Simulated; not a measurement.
C$_{2}$H$_{6}$N$_{2}$Si: several calculations on one system

## 1. Relaxation

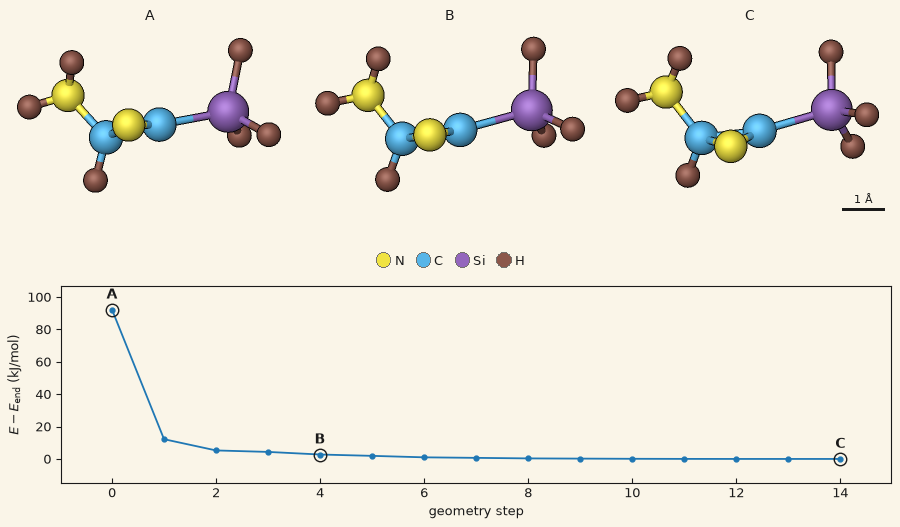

Frames of a relaxation of C2H6N2Si, marked on the history of the run. A ball-and-stick model, seen face on.

The run was meant to prepare an end point of a later path (torsion) calculation, from a guessed geometry; whether the relaxed structure still is that end point isn't judged here.

The calculation used an electronic-structure code, RKS r2SCAN/6-31G*. Settings: no spin polarisation; force threshold 0.015 eV/Å; at most 40 steps.

**Describe the path.**

The energy falls by 92.2 kJ/mol in 14 geometry steps. Largest force component: 8.3 eV/Å at the start, 0.011 eV/Å at the end. The atom that moves furthest after the best rigid fit is an H atom (0.56 Å). Largest moves by element: H 0.56 Å, N 0.52 Å, C 0.22 Å, Si 0.10 Å. Among the contacts that change: C–N 1.177 → 1.282 Å, C–Si 1.789 → 1.867 Å, H–N 1.073 → 1.018 Å, C–C 1.402 → 1.454 Å. Bond angles that change, for instance: N–C–N 111.2° → 121.3°, C–C–Si 143.0° → 152.5°, N–C–Si 146.8° → 139.6°. Among other motions, torsion angles change about C–Si by about 40°, C–N by about 20°. From step 0 to 4: an H atom moves most (0.31 Å), energy −89.5 kJ/mol. From step 4 to 14: H atoms move most (0.43 Å), energy −2.74 kJ/mol.

```csv
step,"E − E(0), kJ/mol","largest force component, eV/Å"
0,0.00,8.2891
1,-80.01,1.3234
2,-86.95,0.2350
3,-87.86,0.3620
4,-89.46,0.3040
5,-90.29,0.3552
6,-91.21,0.1964
7,-91.53,0.3326
8,-91.87,0.1400
9,-91.99,0.0905
10,-92.11,0.0462
11,-92.17,0.0323
12,-92.20,0.0162
13,-92.20,0.0188
14,-92.20,0.0107
```

## 2. Relaxation

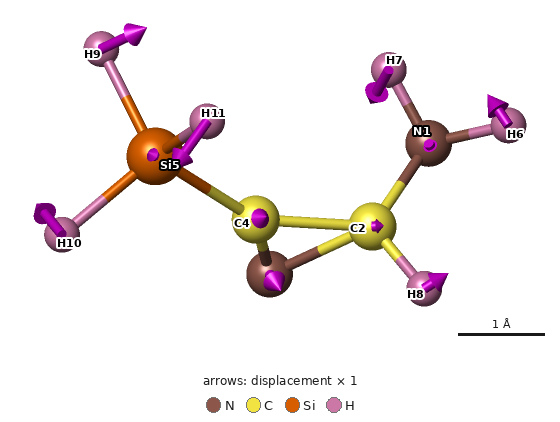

This is a relaxation of C₂H₆N₂Si. The starting structure is drawn; purple arrows show the displacements, at their true length. The two geometries are superimposed by the best rigid fit.

Style: ball-and-stick. Shown at a tilt.

The run was meant to prepare an end point of a later path (torsion) calculation, from a guessed geometry; whether the relaxed structure still is that end point isn't judged here.

Theory: RKS r2SCAN/6-31G*.

Input
```yaml
crystal:
  periodic: [false, false, false]
  atoms:
    - { symbol: "N", position_ang: [0.1554, -0.6577, 1.9499] }
    - { symbol: C, position_ang: [0.6775, -0.7403, 0.6134] }
    - { symbol: "N", position_ang: [0.41268, -2.07809, 0.0117] }
    - { symbol: C, position_ang: [1.53224, -1.7772, 0.21338] }
    - { symbol: Si, position_ang: [3.24836, -2.28177, 0.17797] }
    - { symbol: H, position_ang: [0.2308, 0.3749, 2.232] }
    - { symbol: H, position_ang: [0.7048, -1.1345, 2.6056] }
    - { symbol: H, position_ang: [0.53159, 0.10291, -0.05696] }
    - { symbol: H, position_ang: [3.59387, -3.21025, 1.33507] }
    - { symbol: H, position_ang: [3.56344, -3.00545, -1.04892] }
    - { symbol: H, position_ang: [4.18791, -1.14542, 0.27874] }
basis:
  gaussian: { orbitals: "6-31G*" }
hamiltonian:
  xc: r2scan
relax:
  f_tol: 0.015
  max_steps: 40
```

Run as
```bash
dft run input.yaml --threads 2 --pin off --max-ram 3072MiB --backend cpu --events-out ev --progress --plain --runs-dir out
```

> Which element moves most?

Hydrogen: up to 0.77 Å, against 0.37 Å for nitrogen.

> What happened in the run?

The atom that moves furthest after the best rigid fit is H11 (0.77 Å). Largest moves by element: H 0.77 Å, N 0.37 Å, C 0.27 Å, Si 0.14 Å. Some distances before and after: N3–C4 1.177 → 1.286 Å, C4–Si5 1.789 → 1.863 Å, C2–C4 1.402 → 1.469 Å, N1–H6 1.073 → 1.018 Å. Among the angles between lasting bonds that change: C2–C4–Si5 143.0° → 155.3°, N3–C4–Si5 146.8° → 139.1°, N1–C2–H8 118.7° → 112.6°. Among other motions, torsion angles change about C4–Si5 by about 45°, N1–C2 by about 30°. After 16 accepted moves (17 points after the start) the energy has fallen by 84.9 kJ/mol. Largest force component: 8.7 eV/Å at the start, 0.0051 eV/Å at the end. The line search rejected the trial step at point 12 of the run, counted from 0. The run took 62 s on 2 threads of Intel(R) Xeon(R) Platinum 8488C (Sapphire Rapids) (shared host), peak memory 0.23 GiB.

## 3. Path

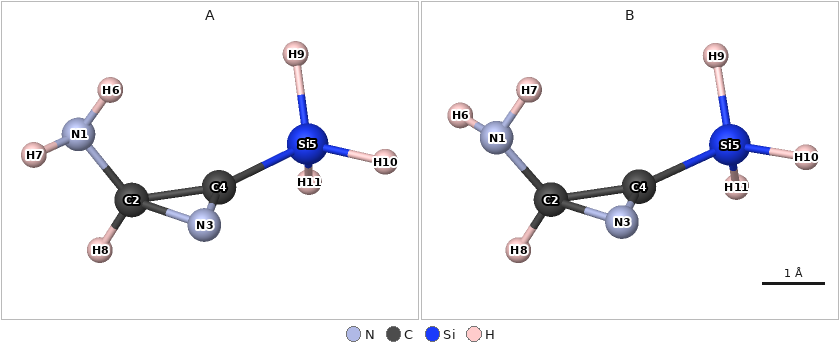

The two relaxed end points of a path for C2H6N2Si. Style: ball-and-stick. Shown at a tilt.

These are results of RKS r2SCAN/6-31G*, not measurements.

Settings: 7 movable images; climbing image; force threshold 0.05 eV/Å; iteration limit 45.

Start:
```xyz
11

N     0.2434   -0.5216    2.0205
C     0.6888   -0.8184    0.6993
N     1.5420    0.1754   -0.0932
C     0.3188    0.0074   -0.4383
Si   -0.9225    0.6897   -1.6551
H     0.0584    0.4746    2.1196
H     0.9618   -0.7644    2.7016
H     0.9324   -1.8714    0.5566
H    -2.0440    1.3010   -0.8941
H    -0.2685    1.7046   -2.5207
H    -1.4451   -0.4339   -2.4756
```

End:
```xyz
11

N     0.6443   -0.4150    2.0619
C     0.7685   -0.8518    0.7028
N     1.6060   -0.0047   -0.1954
C     0.3485   -0.0564   -0.4586
Si   -0.8812    0.7306   -1.6165
H    -0.1285   -0.8902    2.5241
H     0.4634    0.5861    2.1006
H     0.9035   -1.9312    0.6207
H    -1.9024    1.4317   -0.7927
H    -0.2094    1.6901   -2.5313
H    -1.5472   -0.3464   -2.3951
```

Question: Predict the minimum-energy path and its barrier.

Answer: The highest point, image 5, lies 0.128 eV above the start and 0.037 eV above the end; the end is at +0.091 eV relative to the start. The motion is a rotation about the N1–C2 bond by about 130°. No bond forms or breaks between the ends. Among the angles between lasting bonds that change up to the highest image: N1–C2–N3 121.3° → 117.9°. The band converged in 15 iterations. The largest component of the band force went from 9.1 to 0.04 eV/Å. The climbing image converged on the top of the path. Its vibrational analysis gives one imaginary mode (209i cm⁻¹), as a transition state must have.

Energies of the converged images:

```csv
image,path (Å),E (eV)
0,0.00,0.000
1,0.32,0.011
2,0.65,0.042
3,0.97,0.084
4,1.30,0.117
5,1.62,0.128
6,2.00,0.117
7,2.38,0.098
8,2.76,0.091
```

The geometry at the top of the path:

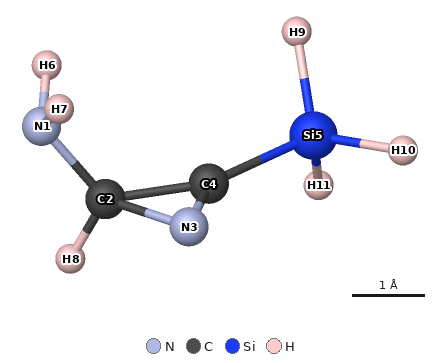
